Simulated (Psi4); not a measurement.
**HfCl3F (SMILES [F][Hf]([Cl])([Cl])[Cl]) at r2SCAN/def2-SVPD (density fitting, core potential, sweep point 5)**

Wanted: the energy of HfCl3F. The job is set up through a Python script.

The calculation is run with Psi4 1.11.

8 further runs of the same task are left out: 2 that didn't finish, 6 set aside as unsound or not needed.

## (1) The molecule

HfCl3F: 5 atoms, total charge 0, spin state singlet. SMILES: `[F][Hf]([Cl])([Cl])[Cl]`. Geometry: relaxed at PBE0-D4/def2-TZVP.

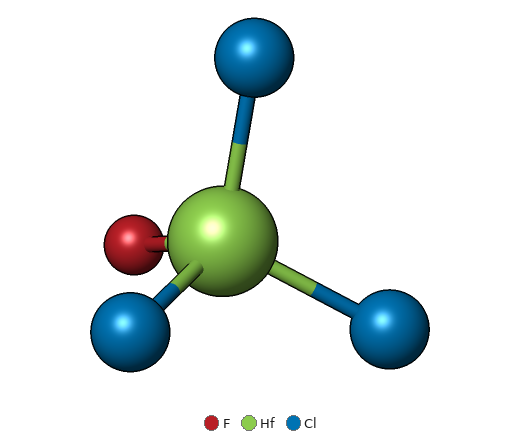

Viewed from a chosen angle; fluorine red, hafnium green, chlorine blue.

## (2) The energy at r2SCAN/def2-SVPD (density fitting, core potential, sweep point 5)

run.py

```python
import psi4

psi4.set_memory('1600 MB')
psi4.set_num_threads(1)
psi4.core.set_output_file('psi4.out', False)

geom = psi4.geometry("""
0 1
F     -0.427200    -0.298800     1.876700
Hf    -0.006800    -0.025600     0.063700
Cl     1.826600    -1.342600    -0.489400
Cl    -1.840400    -0.626700    -1.231800
Cl     0.497600     2.220000    -0.260600
symmetry c1
""")

psi4.set_options(dict(basis='def2-SVPD', reference='rks', scf_type='df', orbital_optimizer_package='ooo'))

e = psi4.energy("r2scan")
print(f'r2scan energy: {e:.10f} Eh')
```

The run is started by

```
python run.py
```

psi4.out:

```text
[...]
    !!!  WARNING: ECP capability is in beta. Please check occupations closely.  !!!
[...]
  Running in c1 symmetry.
[...]
  Nuclear repulsion =  360.967619210634666
[...]
  Multiplicity = 1
[...]
  Nalpha       = 36
  Nbeta        = 36
[...]
    Number of basis functions: 139
[...]
   @DF-RKS iter   1: -1528.06050991412712   -1.52806e+03   4.28855e-03 ADIIS+DIIS
[...]
   @DF-RKS iter  10: -1528.20795057447390   -7.95876e-09   7.72933e-07 Converged
[...]
    Orbital Energies [Eh]
    ---------------------
    Doubly Occupied:
       1A   -101.198528     2A   -101.198402     3A   -101.198358
       4A    -24.521655     5A     -9.396041     6A     -9.395931
       7A     -9.395892     8A     -7.141749     9A     -7.141626
      10A     -7.141580    11A     -7.139347    12A     -7.139244
      13A     -7.139218    14A     -7.139208    15A     -7.139111
      16A     -7.139065    17A     -2.504288    18A     -1.379109
      19A     -1.361490    20A     -1.361488    21A     -1.105409
      22A     -0.798134    23A     -0.788813    24A     -0.788763
      25A     -0.444319    26A     -0.425416    27A     -0.425410
      28A     -0.392443    29A     -0.374444    30A     -0.374410
      31A     -0.351002    32A     -0.350967    33A     -0.342076
      34A     -0.331938    35A     -0.331912    36A     -0.324397
[...]
  @DF-RKS Final Energy: -1528.20795057446458
   => Energetics <=
    Nuclear Repulsion Energy =            360.9676192106346662
    One-Electron Energy =               -2843.9434423742377476
    Two-Electron Energy =                1055.8699538155669870
    DFT Exchange-Correlation Energy =    -101.1020812264281545
    Empirical Dispersion Energy =           0.0000000000000000
    VV10 Nonlocal Energy =                  0.0000000000000000
    Total Energy =                      -1528.2079505744645758
[...]
 Multipole Moments:
 ------------------------------------------------------------------------------------
     Multipole            Electronic (a.u.)      Nuclear  (a.u.)        Total (a.u.)
 ------------------------------------------------------------------------------------
 L = 1.  Multiply by 2.5417464519 to convert [e a0] to [Debye]
 Dipole X            :         -4.7246532            4.7290238            0.0043707
 Dipole Y            :         -3.0670330            3.0705882            0.0035551
 Dipole Z            :         20.3479202          -20.3696201           -0.0216999
 Magnitude           :                                                    0.0224194
[...]
```

The script printed:

```text
r2scan energy: -1528.2079505745 Eh
```

Run time: 9.6 s. Hardware: 1 thread of Intel Xeon 6975P-C (Granite Rapids), shared host; peak memory 1.1 GiB.

## (3) Summary of results

At r2SCAN/def2-SVPD (density fitting, core potential, sweep point 5):

| quantity | value |
| --- | --- |
| total energy | -1528.20795 Eh |
| dipole moment | 0.06 D |
| HOMO energy | -8.83 eV |
| LUMO energy | -2.76 eV |
| HOMO–LUMO gap | 6.07 eV |
